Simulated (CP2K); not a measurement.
**A workflow on AlH2BrF− (SMILES [F][AlH2-][Br])**

Aim: a structure relaxation (AM1), then the harmonic vibrations of AlH2BrF−. 

Program for the calculation: CP2K 2026.2.

5 further runs of the same task are left out: 2 that didn't finish, 3 set aside as unsound or not needed.

## (1) The structure to begin with

AlH2BrF− has 5 atoms, charge -1, and is taken as a singlet. As SMILES, `[F][AlH2-][Br]`. The shape comes from GFN2-xTB, which is rough for such elements, and wasn't checked as a minimum. The run starts from this shape.

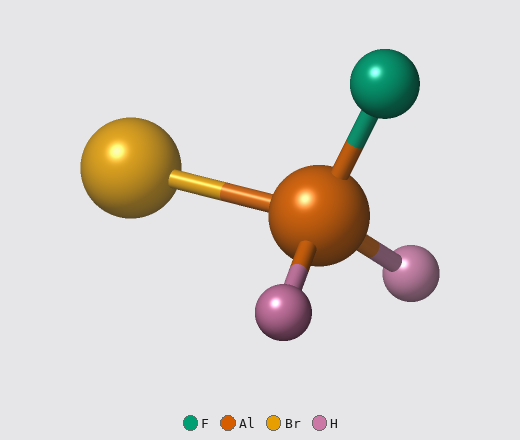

The structure, seen from a chosen angle (fluorine teal, aluminium orange, bromine amber, hydrogen pink).

## (2) A geometry optimisation at AM1 (run 1)

Contents of qs.inp:

```
&GLOBAL
   PROJECT_NAME qs
   RUN_TYPE GEO_OPT
   PRINT_LEVEL LOW
&END GLOBAL
&FORCE_EVAL
   METHOD QS
   &DFT
      CHARGE -1
      &QS
         METHOD AM1
         EPS_DEFAULT 1.0E-10
         &SE
            &COULOMB
               CUTOFF [angstrom] 50
               RC_RANGE [angstrom] 0
            &END COULOMB
            &EXCHANGE
               CUTOFF [angstrom] 50
               RC_RANGE [angstrom] 0
            &END EXCHANGE
         &END SE
      &END QS
      &POISSON
         PERIODIC NONE
         POISSON_SOLVER ANALYTIC
      &END POISSON
      &SCF
         SCF_GUESS ATOMIC
         EPS_SCF 1.0E-07
         MAX_SCF 80
         ADDED_MOS 2
         &DIAGONALIZATION
            ALGORITHM STANDARD
         &END DIAGONALIZATION
         &MIXING
            METHOD DIRECT_P_MIXING
            ALPHA 0.4
         &END MIXING
      &END SCF
      # extra output
      &PRINT
         &MOMENTS
            PERIODIC F
            REFERENCE COM
            MAX_MOMENT 1
         &END MOMENTS
         &MULLIKEN OFF
         &END MULLIKEN
         &HIRSHFELD OFF
         &END HIRSHFELD
      &END PRINT
   &END DFT
   # structure
   &SUBSYS
      &CELL
         ABC 15 14.6 14.4
         PERIODIC NONE
      &END CELL
      &COORD
         UNIT bohr
         F     -2.2930504     0.5773680     2.2827136
         Al    -0.2421684     0.1559213    -0.1247408
         Br     3.3168095    -2.0175094     1.2054752
         H     -1.5049779    -1.5247633    -2.2513063
         H      0.7233872     2.8090023    -1.1121605
      &END COORD
      &TOPOLOGY
         &CENTER_COORDINATES
         &END CENTER_COORDINATES
      &END TOPOLOGY
   &END SUBSYS
&END FORCE_EVAL
&MOTION
   &GEO_OPT
      OPTIMIZER BFGS
      MAX_ITER 100
      MAX_FORCE 1.0E-04
      RMS_FORCE 6.7E-05
   &END GEO_OPT
   # extra output
   &PRINT
      &TRAJECTORY
         &EACH
            GEO_OPT 1
         &END EACH
      &END TRAJECTORY
      &FORCES ON
         &EACH
            GEO_OPT 1
         &END EACH
      &END FORCES
      &RESTART OFF
      &END RESTART
      &RESTART_HISTORY OFF
      &END RESTART_HISTORY
   &END PRINT
&END MOTION
```

Run with:

```bash
$ OMP_NUM_THREADS=1 cp2k.psmp qs.inp > qs.out
```

The program printed:

```text
CP2K| version string:                                       CP2K version 2026.2
[...]
 GLOBAL| Method name                                                        CP2K
[...]
 GLOBAL| Run type                                                        GEO_OPT
[...]
                             - Atoms:                                          5
[...]
                             - Spherical basis functions:                     14
[...]
 Number of electrons:                                                         20
[...]
     1 P_Mix/Diag. 0.40E+00    0.0     0.64806557       -31.8035629547 -3.18E+01
[...]
  *** SCF run converged in    19 steps ***
[...]
 ENERGY| Total FORCE_EVAL ( QS ) energy [hartree]            -33.859454227871815
[...]
 OPT| Step number                                                              0
[...]
 OPT| Total energy [hartree]                                      -33.8594542279
[...]
 OPT| Step number                                                              6
[...]
 OPT| Total energy [hartree]                                      -33.8705616029
[...]
 OPT| Step number                                                              7
[...]
 OPT| Total energy [hartree]                                      -33.8705619195
[...]
 ***                    GEOMETRY OPTIMIZATION COMPLETED                      ***
[...]
    10 DIIS/Diag.  0.72E-07    0.0     0.00000005       -33.8705619195 -1.56E-13
  *** SCF run converged in    10 steps ***
  Core-core repulsion energy [eV]:                            655.00731485567474
  Core Hamiltonian energy [eV]:                             -1570.30490001323096
  Two-electron integral energy [eV]:                          -12.73455334168178
  Electronic energy [eV]:                                   -1576.67217668407193
  Total energy [eV]:                                         -921.66486182839719
  Atomic reference energy [eV]:                               913.76289005269950
  Heat of formation [kcal/mol]:                              -182.22381253735077
[...]
 SE_DIPOLE| Moment [Debye]         -2.63742668       1.56773171      -0.81422527
 SE_DIPOLE| Derivative [a.u.]       0.00000000       0.00000000       0.00000000
 ENERGY| Total FORCE_EVAL ( QS ) energy [hartree]            -33.870561919486200
[...]
```

Wall time 0.3 s (1 thread of Arm Neoverse V2, shared host).

Step by step:

| step | energy from the first frame kept (eV) | largest force (eV/Å) |
| --- | --- | --- |
| 1 | 0.0000 | 0.9854 |
| 2 | -0.0324 | 0.3120 |
| 3 | -0.0357 | 0.0680 |
| 4 | -0.0360 | 0.0212 |
| 5 | -0.0362 | 0.0091 |
| 6 | -0.0362 | 0.0069 |
| 7 | -0.0362 | 0.0017 |
| 8 | -0.0362 | 0.0017 |

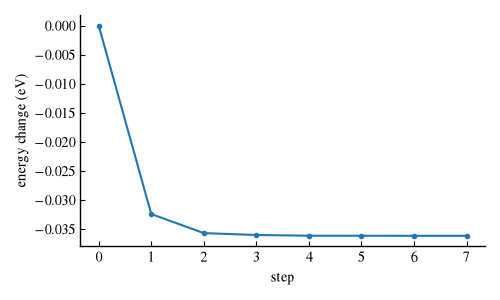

Energy along the run.

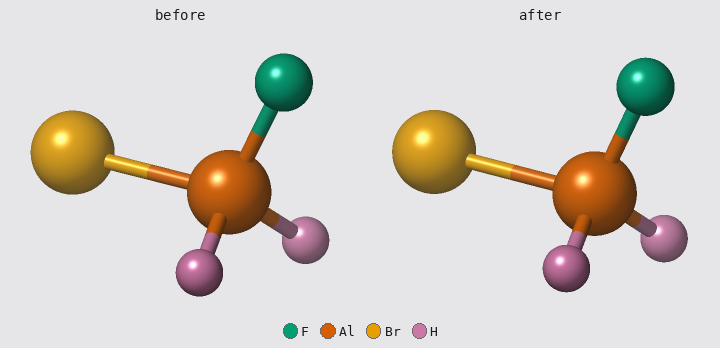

Before and after, at one scale.

After the run. Bond lengths: F1–Al2 1.626 Å, Al2–Br3 2.377 Å, Al2–H4 1.460 Å, Al2–H5 1.460 Å. Angles: F1–Al2–Br3 109.7°, F1–Al2–H4 110.9°, F1–Al2–H5 110.9°, Br3–Al2–H4 105.9°, Br3–Al2–H5 105.9°, H4–Al2–H5 113.3°.

## (3) The harmonic vibrations at AM1 (run 2)

Contents of calc.py:

```python
import numpy as np
from ase import Atoms
from ase.calculators.cp2k import CP2K
from ase.vibrations import Vibrations
from ase.thermochemistry import IdealGasThermo

atoms = Atoms(['F', 'Al', 'Br', 'H', 'H'],
              positions=[(6.045296, 7.394957, 8.346899),
                         (7.072883, 7.194272, 7.102235),
                         (8.999589, 6.012272, 7.837012),
                         (6.471507, 6.369150, 6.058707),
                         (7.556351, 8.482257, 6.613594)])
atoms.set_cell([15.0, 14.5, 14.3])
atoms.center()
cp2k_input = """
&FORCE_EVAL
  METHOD QS
  &DFT
    CHARGE -1
    MULTIPLICITY 1
    ! Quickstep
    &QS
      METHOD AM1
      EPS_DEFAULT 1.0E-10
      &SE
        &COULOMB
          CUTOFF [angstrom] 50
          RC_RANGE [angstrom] 0
        &END COULOMB
        &EXCHANGE
          CUTOFF [angstrom] 50
          RC_RANGE [angstrom] 0
        &END EXCHANGE
      &END SE
    &END QS
    &POISSON
      PERIODIC NONE
      POISSON_SOLVER ANALYTIC
    &END POISSON
    ! SCF settings
    &SCF
      SCF_GUESS ATOMIC
      EPS_SCF 1.0E-08
      MAX_SCF 80
      ADDED_MOS 2
      &DIAGONALIZATION
        ALGORITHM STANDARD
      &END DIAGONALIZATION
      &MIXING
        METHOD DIRECT_P_MIXING
        ALPHA 0.4
      &END MIXING
    &END SCF
    &PRINT
      &MOMENTS
        PERIODIC F
        REFERENCE COM
        MAX_MOMENT 1
      &END MOMENTS
      &MULLIKEN OFF
      &END MULLIKEN
      &HIRSHFELD OFF
      &END HIRSHFELD
    &END PRINT
  &END DFT
  &SUBSYS
  &END SUBSYS
&END FORCE_EVAL
"""
calc = CP2K(command="cp2k.psmp -s", label="calc", inp=cp2k_input, basis_set=None, basis_set_file=None, potential_file=None, pseudo_potential=None, xc=None, cutoff=None, max_scf=None, charge=None, uks=False,
            force_eval_method=None, print_level="LOW", poisson_solver=None, stress_tensor=False)
atoms.calc = calc
energy = atoms.get_potential_energy()
print(f"energy {energy:.6f} eV")
vib = Vibrations(atoms, delta=0.005)
vib.run()
vib.summary()
modes = vib.get_energies()[-9:]
thermo = IdealGasThermo(vib_energies=modes, potentialenergy=energy, atoms=atoms, geometry="nonlinear", symmetrynumber=1, spin=0, ignore_imag_modes=True)
thermo.get_gibbs_energy(temperature=298.15, pressure=101325.0)
```

Run with:

```bash
$ OMP_NUM_THREADS=1 python calc.py
```

The program printed:

```text
energy -921.664862 eV
---------------------
  #    meV     cm^-1
---------------------
  0    0.7i      5.5i
  1    0.2i      1.6i
  2    0.0i      0.1i
  3    0.0       0.0
  4    0.0       0.0
  5    0.1       1.1
  6   25.2     203.4
  7   55.3     446.3
  8   62.9     507.6
  9   84.0     677.6
 10   93.7     756.1
 11  102.4     825.9
 12  132.6    1069.5
 13  238.1    1920.8
 14  239.9    1935.1
---------------------
Zero-point energy: 0.517 eV
Enthalpy components at T = 298.15 K:
===============================
Enthalpy components at T = 298.15 K:
===============================
E_pot               -921.665 eV
E_ZPE                  0.517 eV
Cv_trans (0->T)        0.039 eV
Cv_rot (0->T)          0.039 eV
Cv_vib (0->T)          0.037 eV
-------------------------------
U                   -921.034 eV
===============================
(C_v -> C_p)           0.026 eV
-------------------------------
H                   -921.008 eV
===============================

Entropy components at T = 298.15 K and P = 101325.0 Pa:
=================================================
{"":15s}{"S":13s}     {"T*S:13s}
S_trans (1 bar)    0.0017553 eV/K        0.523 eV
S_rot              0.0011154 eV/K        0.333 eV
S_elec             0.0000000 eV/K        0.000 eV
S_vib              0.0001904 eV/K        0.057 eV
S (1 bar -> P)    -0.0000011 eV/K       -0.000 eV
-------------------------------------------------
S                  0.0030599 eV/K        0.912 eV
=================================================

Free energy components at T = 298.15 K and P = 101325.0 Pa:
=======================
    H       -921.008 eV
 -T*S         -0.912 eV
-----------------------
    G       -921.920 eV
=======================
```

calc.out:

```text
CP2K| version string:                                       CP2K version 2026.2
 CP2K| Input file name                                                  calc.inp

[... 118 lines left out ...]
  Total energy [eV]:                                         -921.66486182889776
[... 53 lines left out ...]
  Heat of formation [kcal/mol]:                              -182.21782619022844
[... 51 lines left out ...]
 SE_DIPOLE| Dipole type                                             non-periodic
[... 50 lines left out ...]
 SE_DIPOLE| Moment [a.u.]          -1.03695636       0.61362206      -0.32048778
[... 50 lines left out ...]
 SE_DIPOLE| Moment [Debye]         -2.63920649       1.57580025      -0.81383494
[... 59 lines left out ...]
 SE_DIPOLE| Derivative [a.u.]       0.00000000       0.00000000       0.00000000
[... 72 lines left out ...]
  Step     Update method      Time    Convergence         Total energy    Change
[... 16 lines left out ...]
    16 DIIS/Diag.  0.27E-07    0.0     0.00000003
```

Run time: 1.6 s. Hardware: 1 thread of Arm Neoverse V2, shared host.

## (4) Outcome

| quantity | value |
| --- | --- |
| run 1, AM1: total energy at the end | -33.87056 Eh |
| run 1, AM1: heat of formation | -182.2 kcal/mol |
| run 2, AM1: lowest harmonic wavenumber | 203 cm⁻¹ |
| run 2, AM1: highest harmonic wavenumber | 1935 cm⁻¹ |
| run 2, AM1: zero-point energy | 49.9 kJ/mol |
| run 2, AM1: ideal-gas entropy at 298.15 K (symmetry number 1 as used) | 70.6 cal/(mol K) |

What this shows: The optimisation (run 1, AM1) took 7 steps. All 9 modes (run 2, AM1) are real, so the shape is a minimum at this level.
